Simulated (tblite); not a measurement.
C₅H₁₀O₂: geometry relaxation

C₅H₁₀O₂, SMILES CCCOC(C)=O, computed with GFN2-xTB geometry optimisation, gas phase (tblite 0.8.0).

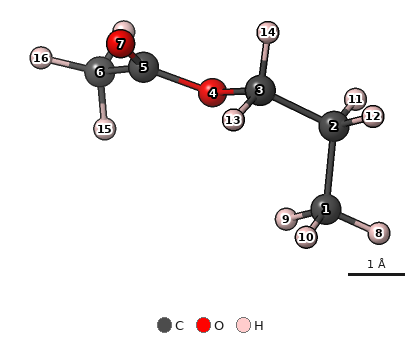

**Figure 1.** The input geometry (ball-and-stick view, seen at a tilt; atoms are numbered from 1 in the order of the input). Bond lengths as drawn: C–C 1.51 to 1.52 Å, C–H 1.09 to 1.12 Å and C–O 1.20 to 1.43 Å.

The input:
```
{"job": {"xc": "GFN2-xTB", "basis": "xTB", "kind": "relax"}, "charge": 0, "multiplicity": 1}
C     -2.134200     1.008800     0.327300
C     -1.833500    -0.454400     0.026700
C     -0.462500    -0.868100     0.541900
O      0.537900    -0.185800    -0.216600
C      1.805300    -0.376100     0.159700
C      2.751400     0.384700    -0.732900
O      2.128800    -1.070800     1.086400
H     -3.106800     1.286000    -0.071500
H     -1.379200     1.646100    -0.125400
H     -2.138100     1.184400     1.400900
H     -1.865400    -0.622300    -1.051000
H     -2.581500    -1.095000     0.496400
H     -0.341200    -0.611300     1.600400
H     -0.307800    -1.947900     0.435000
H      2.415500     1.444700    -0.807000
H      3.775400     0.321000    -0.314600
H      2.721900    -0.067500    -1.751700
```

The first line tells a small driver script what to run in tblite; the rest is the geometry in Å.

Hardware: 1 CPU thread, shared host.

Run as:
```bash
OMP_NUM_THREADS=1 python <driver script> task.json out
```

Output:
```
step      E/eV     max force
  0    -651.71465    0.866
  1    -651.73854    0.423
  2    -651.74699    0.265
  3    -651.74796    0.137
  4    -651.74842    0.060
  5    -651.74849    0.051
  6    -651.74854    0.022
  7    -651.74856    0.017
  8    -651.74858    0.008
  9    -651.74858    0.006
 10    -651.74859    0.005
 11    -651.74859    0.004
```

Trajectory as extended XYZ (Å, eV, eV/Å), 6 of the 12 frames kept, from step=0 to step=11:
```
17
Properties=species:S:1:pos:R:3:forces:R:3 step=0 energy=-651.71465
C    -2.1342    1.0088    0.3273    0.0000   0.0010   0.0010
C    -1.8335   -0.4544    0.0267   -0.0020   0.0010   0.0010
C    -0.4625   -0.8681    0.5419   -0.0020  -0.0010  -0.0020
O     0.5379   -0.1858   -0.2166    0.0050  -0.0050   0.0080
C     1.8053   -0.3761    0.1597    0.0130   0.0230  -0.0340
C     2.7514    0.3847   -0.7329    0.2330   0.3060  -0.3860
O     2.1288   -1.0708    1.0864   -0.0010   0.0050  -0.0060
H    -3.1068    1.2860   -0.0715    0.0010  -0.0010   0.0010
H    -1.3792    1.6461   -0.1254    0.0000  -0.0040   0.0010
H    -2.1381    1.1844    1.4009    0.0010   0.0010  -0.0030
H    -1.8654   -0.6223   -1.0510    0.0010  -0.0010   0.0030
H    -2.5815   -1.0950    0.4964   -0.0010   0.0020   0.0000
H    -0.3412   -0.6113    1.6004    0.0000  -0.0010  -0.0040
H    -0.3078   -1.9479    0.4350   -0.0010   0.0000   0.0000
H     2.4155    1.4447   -0.8070    0.3230  -0.8030   0.0150
H     3.7754    0.3210   -0.3146   -0.6500   0.0910  -0.3470
H     2.7219   -0.0675   -1.7517    0.0790   0.3860   0.7510
17
Properties=species:S:1:pos:R:3:forces:R:3 step=2 energy=-651.74699
C    -2.1342    1.0088    0.3274    0.0000   0.0000   0.0000
C    -1.8335   -0.4544    0.0267    0.0040   0.0010   0.0000
C    -0.4625   -0.8681    0.5419    0.0180   0.0040  -0.0050
O     0.5386   -0.1858   -0.2166    0.0070   0.0130  -0.0170
C     1.8071   -0.3745    0.1576   -0.0190   0.0010  -0.0050
C     2.7545    0.3893   -0.7389   -0.1400  -0.1400   0.1760
O     2.1290   -1.0696    1.0849    0.0290   0.0300  -0.0370
H    -3.1067    1.2860   -0.0715    0.0000   0.0000   0.0000
H    -1.3792    1.6460   -0.1254    0.0010  -0.0020   0.0000
H    -2.1381    1.1844    1.4008    0.0010   0.0010   0.0000
H    -1.8654   -0.6224   -1.0509    0.0000  -0.0010   0.0010
H    -2.5816   -1.0949    0.4964    0.0000   0.0010   0.0000
H    -0.3412   -0.6113    1.6003    0.0010   0.0000  -0.0010
H    -0.3078   -1.9479    0.4350    0.0010   0.0000  -0.0010
H     2.4256    1.4221   -0.8073    0.0510   0.0060  -0.0340
H     3.7564    0.3245   -0.3260    0.0030   0.0440  -0.0680
H     2.7250   -0.0556   -1.7305    0.0430   0.0410  -0.0090
17
Properties=species:S:1:pos:R:3:forces:R:3 step=4 energy=-651.74842
C    -2.1342    1.0088    0.3274    0.0010   0.0000   0.0000
C    -1.8333   -0.4544    0.0267    0.0010  -0.0010   0.0010
C    -0.4619   -0.8679    0.5416   -0.0070   0.0010  -0.0020
O     0.5383   -0.1854   -0.2172   -0.0260  -0.0030   0.0000
C     1.8057   -0.3747    0.1576   -0.0260  -0.0340   0.0420
C     2.7502    0.3855   -0.7340    0.0050   0.0090  -0.0090
O     2.1302   -1.0691    1.0842   -0.0020  -0.0050   0.0050
H    -3.1067    1.2860   -0.0715    0.0010   0.0000   0.0000
H    -1.3791    1.6459   -0.1254    0.0010  -0.0010   0.0000
H    -2.1381    1.1845    1.4008    0.0010   0.0010   0.0000
H    -1.8653   -0.6224   -1.0508    0.0010  -0.0010   0.0010
H    -2.5815   -1.0948    0.4964    0.0030   0.0010   0.0000
H    -0.3411   -0.6113    1.6002    0.0050   0.0010  -0.0040
H    -0.3077   -1.9479    0.4349    0.0030   0.0030  -0.0020
H     2.4284    1.4204   -0.8085    0.0140   0.0070  -0.0110
H     3.7553    0.3264   -0.3293    0.0120   0.0120  -0.0150
H     2.7268   -0.0531   -1.7290    0.0130   0.0090  -0.0050
17
Properties=species:S:1:pos:R:3:forces:R:3 step=7 energy=-651.74856
C    -2.1341    1.0088    0.3274    0.0000   0.0010   0.0000
C    -1.8334   -0.4544    0.0268   -0.0050   0.0010   0.0000
C    -0.4625   -0.8680    0.5415   -0.0050  -0.0040   0.0040
O     0.5372   -0.1857   -0.2171    0.0080  -0.0050   0.0060
C     1.8043   -0.3757    0.1589    0.0110   0.0030  -0.0020
C     2.7498    0.3853   -0.7337    0.0020   0.0010   0.0000
O     2.1301   -1.0699    1.0851   -0.0170  -0.0030   0.0010
H    -3.1066    1.2859   -0.0715    0.0010   0.0000   0.0000
H    -1.3790    1.6459   -0.1254    0.0010  -0.0010   0.0000
H    -2.1380    1.1846    1.4008    0.0010   0.0010   0.0000
H    -1.8653   -0.6225   -1.0508    0.0000  -0.0010   0.0000
H    -2.5814   -1.0948    0.4965   -0.0040  -0.0010   0.0020
H    -0.3408   -0.6112    1.5999    0.0000   0.0000   0.0010
H    -0.3075   -1.9477    0.4348   -0.0010  -0.0020  -0.0010
H     2.4296    1.4207   -0.8093    0.0040   0.0040  -0.0030
H     3.7559    0.3274   -0.3307    0.0020   0.0050  -0.0050
H     2.7279   -0.0522   -1.7292    0.0040   0.0020  -0.0020
17
Properties=species:S:1:pos:R:3:forces:R:3 step=9 energy=-651.74858
C    -2.1341    1.0088    0.3274    0.0000   0.0000   0.0000
C    -1.8338   -0.4544    0.0268    0.0010  -0.0020   0.0010
C    -0.4629   -0.8682    0.5417    0.0050   0.0000  -0.0010
O     0.5373   -0.1861   -0.2167    0.0020   0.0020  -0.0030
C     1.8046   -0.3759    0.1591    0.0000   0.0020  -0.0030
C     2.7499    0.3855   -0.7338    0.0000  -0.0020   0.0030
O     2.1291   -1.0703    1.0855   -0.0020   0.0000   0.0000
H    -3.1066    1.2859   -0.0715    0.0000   0.0020   0.0000
H    -1.3789    1.6458   -0.1254    0.0010  -0.0010   0.0000
H    -2.1379    1.1846    1.4008    0.0010   0.0010   0.0000
H    -1.8653   -0.6226   -1.0508   -0.0020  -0.0010   0.0000
H    -2.5816   -1.0948    0.4966   -0.0040   0.0000   0.0010
H    -0.3408   -0.6112    1.5999   -0.0030  -0.0020   0.0030
H    -0.3076   -1.9479    0.4347   -0.0040  -0.0040   0.0010
H     2.4300    1.4211   -0.8097    0.0010   0.0000  -0.0010
H     3.7562    0.3279   -0.3313    0.0030   0.0030  -0.0020
H     2.7283   -0.0519   -1.7293    0.0010   0.0010   0.0000
17
Properties=species:S:1:pos:R:3:forces:R:3 step=11 energy=-651.74859
C    -2.1341    1.0088    0.3274    0.0000  -0.0010   0.0000
C    -1.8338   -0.4545    0.0268    0.0010  -0.0010   0.0010
C    -0.4627   -0.8683    0.5418    0.0000   0.0000  -0.0010
O     0.5374   -0.1861   -0.2168   -0.0030   0.0010  -0.0020
C     1.8046   -0.3758    0.1591   -0.0020   0.0000   0.0000
C     2.7500    0.3855   -0.7337    0.0030   0.0020  -0.0010
O     2.1286   -1.0705    1.0856    0.0020   0.0010  -0.0010
H    -3.1066    1.2860   -0.0715    0.0010   0.0010   0.0000
H    -1.3788    1.6457   -0.1255    0.0000  -0.0010   0.0000
H    -2.1379    1.1847    1.4008    0.0010   0.0010   0.0000
H    -1.8654   -0.6226   -1.0507   -0.0010  -0.0010   0.0020
H    -2.5819   -1.0948    0.4967   -0.0010   0.0010   0.0000
H    -0.3410   -0.6113    1.6001   -0.0010  -0.0020   0.0000
H    -0.3078   -1.9481    0.4347   -0.0020   0.0000   0.0010
H     2.4302    1.4211   -0.8099    0.0000  -0.0010   0.0010
H     3.7565    0.3283   -0.3316    0.0030   0.0010   0.0010
H     2.7285   -0.0518   -1.7293    0.0000   0.0000   0.0010
```

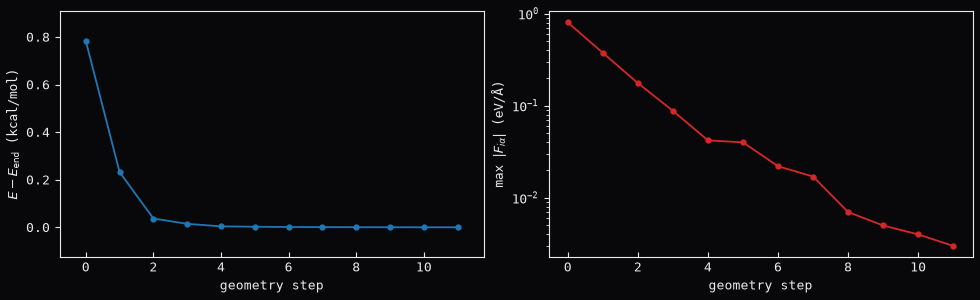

**Figure 2.** Progress of the relaxation, step by step (steps are counted from 0).

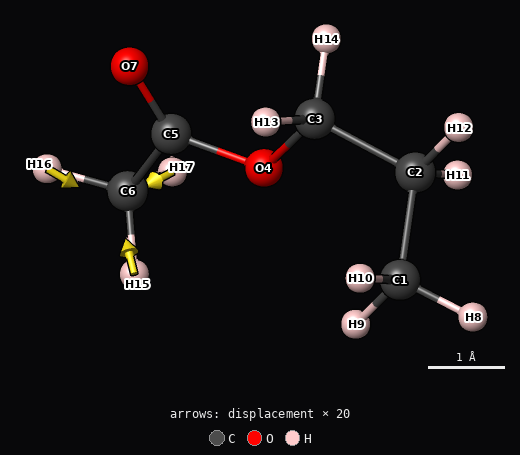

**Figure 3.** The starting structure with the displacements as yellow arrows, magnified 20 times (ball-and-stick view, seen at a tilt). The two geometries are laid on each other by the best rigid fit. The largest moves after the best rigid fit, 0.028 Å, are those of H15 and H17. By element the largest moves are H 0.028 Å, C 0.002 Å, O 0.001 Å. Among the contacts that change: C6–H15 1.114 → 1.087 Å, C6–H17 1.115 → 1.088 Å. The energy falls by 0.78 kcal/mol in 11 geometry steps. The largest force component goes from 0.8 to 0.003 eV/Å. (Atoms are counted from 1 in the order of the input.)

Key numbers:

```json
{"quantity": "outcome", "value": "converged"}
{"quantity": "total energy", "value": "−651.7486 eV"}
{"quantity": "peak memory", "value": "0.18 GiB"}
```

Run time: the GFN2-xTB geometry optimisation behind this (17 atoms in its input) took 0.06 s of wall time on one thread of Arm Neoverse V1. The machine was shared with other jobs, which can slow a run.
